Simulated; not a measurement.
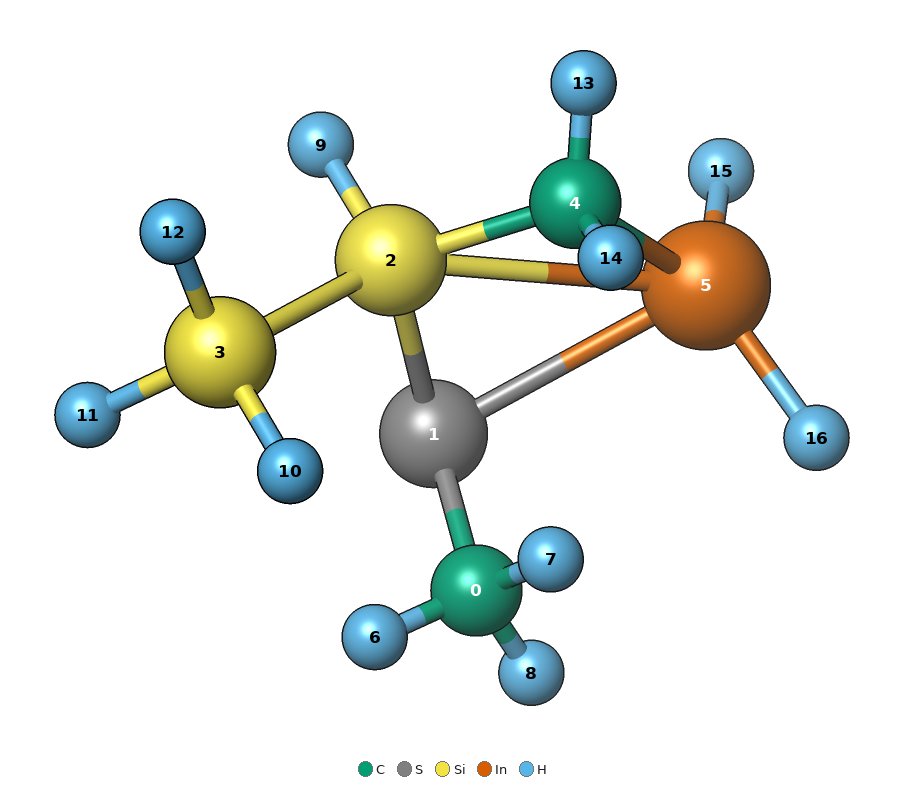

The picture shows the input geometry. Atoms are numbered from 0, in the order of the input.

Input file:

```yaml
crystal:
  periodic: [false, false, false]
  atoms:
    - {symbol: C, position_ang: [0.587834, -2.028042, -0.096052]}
    - {symbol: S, position_ang: [1.400443, -0.679093, 0.809141]}
    - {symbol: Si, position_ang: [0.406321, 1.079095, -0.063247]}
    - {symbol: Si, position_ang: [0.530197, 0.907475, -2.397491]}
    - {symbol: C, position_ang: [-1.248199, 1.136343, 0.741342]}
    - {symbol: In, position_ang: [-0.770859, -0.101049, 2.521013]}
    - {symbol: H, position_ang: [1.014380, -2.112949, -1.094683]}
    - {symbol: H, position_ang: [-0.489525, -1.876666, -0.160619]}
    - {symbol: H, position_ang: [0.778279, -2.945733, 0.458817]}
    - {symbol: H, position_ang: [1.293659, 2.169803, 0.425248]}
    - {symbol: H, position_ang: [-0.328473, -0.214658, -2.868014]}
    - {symbol: H, position_ang: [1.925467, 0.654924, -2.848507]}
    - {symbol: H, position_ang: [0.035070, 2.164232, -3.022006]}
    - {symbol: H, position_ang: [-1.545221, 2.153829, 1.001271]}
    - {symbol: H, position_ang: [-2.040695, 0.666400, 0.157236]}
    - {symbol: H, position_ang: [-0.061843, 0.698747, 3.871139]}
    - {symbol: H, position_ang: [-1.486848, -1.672650, 2.565401]}
basis:
  gaussian: {orbitals: def2-SVP}
hamiltonian: {xc: {name: r2SCAN}, dispersion: d4}
md: {timestep: 0.5 fs, n_steps: 30, ensemble: nvt_nose_hoover, temperature: 300, initial_velocities: maxwell_boltzmann, seed: 203}
```

Command:

```sh
dft run in.yaml --threads 2 --pin off --events-out ev --progress --plain --max-ram 22528MiB --backend cpu
```

Output (its end):

```
mean field -34006.21146955 eV, -1249.7052212680 hartree, gradient 1.6e-5 eV, S^2 0.000000; 1 other end points of the search recorded, 0 dependent functions left out
the calculation of the forces begins
reference -34006.21148726 eV, -1249.7052219187 hartree; 44, 44 occupied and 119, 119 virtual orbitals, 1867 factors
md step    30: t =    15.00 fs  T =   165.5 K  F+E_penalty+E_count = -34006.35396982 eV  E_kin = 0.320873 eV  conserved = -34006.03526045 eV  (32 SCF iters)
Total energy: -34006.35398752 eV, -1249.7104587068 hartree
Atom 0 at     0.603045    -2.064704    -0.163387 Å, force    -0.555543     0.497461     0.491655 eV/Å
Atom 1 at     1.445308    -0.706987     0.820917 Å, force    -0.612587    -0.264722    -0.252460 eV/Å
Atom 2 at     0.386801     1.104328    -0.049698 Å, force     0.538427    -0.207846    -0.595767 eV/Å
Atom 3 at     0.516369     0.904581    -2.420766 Å, force     0.443524    -0.031529     0.315360 eV/Å
Atom 4 at    -1.250458     1.134634     0.735535 Å, force    -0.819132     0.959833     0.161528 eV/Å
Atom 5 at    -0.772109    -0.094720     2.530709 Å, force    -0.380738     0.159584     0.309342 eV/Å
Atom 6 at     1.067596    -2.064186    -1.148379 Å, force     0.300809    -0.380677    -0.190932 eV/Å
Atom 7 at    -0.475934    -1.844304    -0.313890 Å, force     0.307142     0.016740     0.221645 eV/Å
Atom 8 at     0.674283    -3.029325     0.381665 Å, force     0.267717     0.396299    -0.260111 eV/Å
Atom 9 at     1.287057     2.180001     0.449274 Å, force     0.041074     0.088389     0.039296 eV/Å
Atom 10 at    -0.140986    -0.354124    -2.838765 Å, force    -0.354452    -0.144547    -0.103365 eV/Å
Atom 11 at     1.925194     0.743242    -2.862723 Å, force     0.285223    -0.001849     0.041259 eV/Å
Atom 12 at    -0.000871     2.072574    -3.178705 Å, force    -0.274877     0.106362     0.039238 eV/Å
Atom 13 at    -1.517215     2.197641     1.051196 Å, force     0.049977    -1.084860    -0.469375 eV/Å
Atom 14 at    -2.071881     0.632506     0.152691 Å, force     0.503114     0.487610     0.488088 eV/Å
Atom 15 at    -0.382382     0.617605     4.069135 Å, force     0.246460    -0.054593    -0.267544 eV/Å
Atom 16 at    -1.780334    -1.465262     2.387336 Å, force     0.013861    -0.541655     0.032142 eV/Å
Dipole moment:    -0.029802    -0.084100    -0.385464 e Å
```

The run converged.

The run behind this (17 atoms in its input) needed 4 min (wall time) on 2 threads of AMD EPYC 7R13. The host was shared, so the time is rough. The program was a development build.
